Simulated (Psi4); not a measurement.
# B2PLYP/cc-pVDZ (density fitting for correlation) run of C4H4N2 (SMILES c1cnccn1)

Aim: the vertical ionisation energy of C4H4N2 at B2PLYP/cc-pVDZ (density fitting for correlation), from 2 runs. The job is set up through a Python script.

The calculation is run with Psi4 1.11.

1 further run of the same task is left out (set aside as unsound or not needed).

### 1 The system as given

C4H4N2 has 10 atoms, charge 0, and is taken as a singlet. As SMILES, `c1cnccn1`. Geometry: relaxed at PBE0-D4/def2-TZVP.

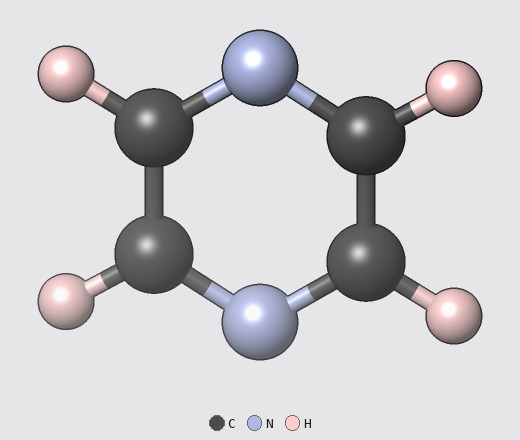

The structure, seen from a chosen angle (carbon dark grey, nitrogen light blue, hydrogen pink).

### 2 A single-point energy at B2PLYP/cc-pVDZ (density fitting for correlation)

Input file calc.py:

```python
import psi4

psi4.set_memory('1600 MB')
psi4.set_num_threads(1)
psi4.set_output_file('run.log', False)

mol = psi4.geometry("""
C
C 1 1.388385
N 2 1.326633 1 121.96822
C 3 1.32662 2 116.06406 1 0.00648
C 4 1.388316 3 121.96891 2 -0.00974
N 1 1.326647 2 121.96709 3 0.00017
H 1 1.086137 6 117.21522 5 179.99659
H 2 1.086159 3 117.21855 4 -179.99679
H 4 1.086137 3 117.21458 2 -179.99986
H 5 1.086169 6 117.21206 1 -179.99268
symmetry c1
no_reorient
no_com
""")

options = {'basis': 'cc-pVDZ', 'puream': True, 'e_convergence': 1e-09, 'd_convergence': 1e-08, 'scf_type': 'pk', 'dft_radial_points': 99, 'dft_spherical_points': 590, 'num_frozen_docc': 6}
psi4.set_options(options)

result, w = psi4.energy("b2plyp", return_wfn=True)
print(f'total energy {result:.8f} hartree = {result * 27.211386:.5f} eV')
```

The run is started by

```console
python calc.py
```

run.log:

```text
[...]
  Running in c1 symmetry.
[...]
  Nuclear repulsion =  209.929123798568753
[...]
  Multiplicity = 1
[...]
  Nalpha       = 21
  Nbeta        = 21
[...]
    Number of basis functions: 104
[...]
   @RKS iter   1:  -263.66753380254403   -2.92733e-01   4.30753e-03 ADIIS/DIIS
[...]
   @RKS iter  10:  -263.78479738030313   -6.77005e-11   6.99189e-09 DIIS
[...]
    Orbital Energies [Eh]
    ---------------------
    Doubly Occupied:
       1A    -14.867935     2A    -14.867900     3A    -10.674811
       4A    -10.674785     5A    -10.673995     6A    -10.673984
       7A     -1.126713     8A     -1.045287     9A     -0.897926
      10A     -0.763405    11A     -0.757785    12A     -0.613294
      13A     -0.599248    14A     -0.567153    15A     -0.511254
      16A     -0.493529    17A     -0.457377    18A     -0.388827
      19A     -0.378221    20A     -0.314853    21A     -0.314262
[...]
  @RKS Final Energy:  -263.78479738030313
   => Energetics <=
    Nuclear Repulsion Energy =            209.9291237985687530
    One-Electron Energy =                -771.3437789283756274
    Two-Electron Energy =                 315.3583981293840566
    DFT Exchange-Correlation Energy =     -17.7285403798803074
    Empirical Dispersion Energy =           0.0000000000000000
    VV10 Nonlocal Energy =                  0.0000000000000000
    Total Energy =                       -263.7847973803031323
[...]
 Multipole Moments:
 ------------------------------------------------------------------------------------
     Multipole            Electronic (a.u.)      Nuclear  (a.u.)        Total (a.u.)
 ------------------------------------------------------------------------------------
 L = 1.  Multiply by 2.5417464519 to convert [e a0] to [Debye]
 Dipole X            :         -0.0000617            0.0001284            0.0000667
 Dipole Y            :          0.0000246            0.0000364            0.0000610
 Dipole Z            :          0.0000506           -0.0000363            0.0000144
 Magnitude           :                                                    0.0000915
[...]
```

On the terminal:

```text
total energy -264.06216512 hartree = -7185.49750 eV
```

Wall time 28 s (1 thread of Intel Xeon Platinum 8488C (Sapphire Rapids), shared host); peak memory 0.75 GiB.

### 3 The doublet cation, same level

Input file c4h4n2.xyz:

```xyz
10
C4H4N2
C      0.476600    -0.947700    -0.800200
C     -0.498600    -1.217100     0.150600
N     -0.972600    -0.276100     0.956700
C     -0.460000     0.937500     0.800700
C      0.515200     1.206900    -0.150000
N      0.989300     0.265900    -0.956100
H      0.851400    -1.732600    -1.450700
H     -0.905400    -2.218000     0.262200
H     -0.834800     1.722400     1.451200
H      0.922000     2.207800    -0.261700
```

Input file job.py:

```python
import psi4

psi4.set_memory('1600 MB')
psi4.set_num_threads(1)
psi4.core.set_output_file('output.dat', False)

with open('c4h4n2.xyz') as f:
    atoms = ''.join(f.readlines()[2:])
m = psi4.geometry('1 2\n' + atoms + 'symmetry c1')

options = {'reference': 'uks', 'puream': True, 'e_convergence': 1e-09, 'd_convergence': 1e-08, 'scf_type': 'pk', 'dft_radial_points': 99, 'dft_spherical_points': 590, 'num_frozen_docc': 6, 'maxiter': 200}
psi4.set_options(options)

energy_value = psi4.energy('b2plyp/cc-pVDZ')
print('E =', round(energy_value, 9))
```

The run is started by

```console
python job.py
```

output.dat:

```text
[...]
  Running in c1 symmetry.
[...]
  Nuclear repulsion =  209.929167612492250
[...]
  Multiplicity = 2
[...]
  Nalpha       = 21
  Nbeta        = 20
[...]
    Number of basis functions: 104
[...]
   @UKS iter   1:  -263.38934828538919   -1.45442e-02   2.48347e-03 DIIS/ADIIS
[...]
   @UKS iter  18:  -263.43337025430736    1.17097e-11   5.60178e-09 DIIS
[...]
   @S^2 Observed:                7.601778721E-01
[...]
    Orbital Energies [Eh]
    ---------------------
    Alpha Occupied:
       1A    -15.165292     2A    -15.165252     3A    -10.928508
       4A    -10.928478     5A    -10.927676     6A    -10.927664
       7A     -1.393109     8A     -1.317656     9A     -1.149709
      10A     -1.023904    11A     -1.012393    12A     -0.867934
      13A     -0.863692    14A     -0.801931    15A     -0.751976
      16A     -0.744905    17A     -0.700490    18A     -0.695422
      19A     -0.643688    20A     -0.604811    21A     -0.547992
    Alpha Virtual:
      22A     -0.250053    23A     -0.195425    24A     -0.060919
      25A     -0.040789    26A     -0.029766    27A     -0.007942
[...]
  @UKS Final Energy:  -263.43337025430736
   => Energetics <=
    Nuclear Repulsion Energy =            209.9291676124922503
    One-Electron Energy =                -760.7297134646430550
    Two-Electron Energy =                 304.9049085319695109
    DFT Exchange-Correlation Energy =     -17.5377329341260513
    Empirical Dispersion Energy =           0.0000000000000000
    VV10 Nonlocal Energy =                  0.0000000000000000
    Total Energy =                       -263.4333702543073059
[...]
 Multipole Moments:
 ------------------------------------------------------------------------------------
     Multipole            Electronic (a.u.)      Nuclear  (a.u.)        Total (a.u.)
 ------------------------------------------------------------------------------------
 L = 1.  Multiply by 2.5417464519 to convert [e a0] to [Debye]
 Dipole X            :          0.0001089           -0.0000658            0.0000431
 Dipole Y            :         -0.0000573           -0.0000000           -0.0000573
 Dipole Z            :         -0.0000337           -0.0001219           -0.0001556
 Magnitude           :                                                    0.0001713
[...]
```

The script printed:

```text
E = -263.727883151
```

Run time: 59 s. Hardware: 1 thread of Intel Xeon Platinum 8488C (Sapphire Rapids), shared host; peak memory 0.74 GiB.

### 4 Outcome

Level: B2PLYP/cc-pVDZ (density fitting for correlation), 6 core orbitals frozen.

| quantity | value |
| --- | --- |
| singlet C4H4N2: total energy | -264.06217 Eh |
| singlet C4H4N2: HOMO energy (SCF part's orbitals) | -8.55 eV |
| singlet C4H4N2: LUMO energy (SCF part's orbitals) | 0.25 eV |
| singlet C4H4N2: HOMO–LUMO gap (SCF part's orbitals) | 8.80 eV |
| doublet cation: total energy | -263.72788 Eh |
| doublet cation: HOMO energy (SCF part's orbitals) (highest over α and β) | -14.91 eV |
| doublet cation: LUMO energy (SCF part's orbitals) (lowest over α and β) | -10.58 eV |
| doublet cation: ⟨S²⟩ | 0.760 |
| vertical ionisation energy (to the doublet cation) | 9.096 eV |

In words: Removing an electron at fixed nuclei costs 9.10 eV (210 kcal/mol). The negative HOMO energy of the first species, 8.55 eV, lies 0.54 eV below that difference.
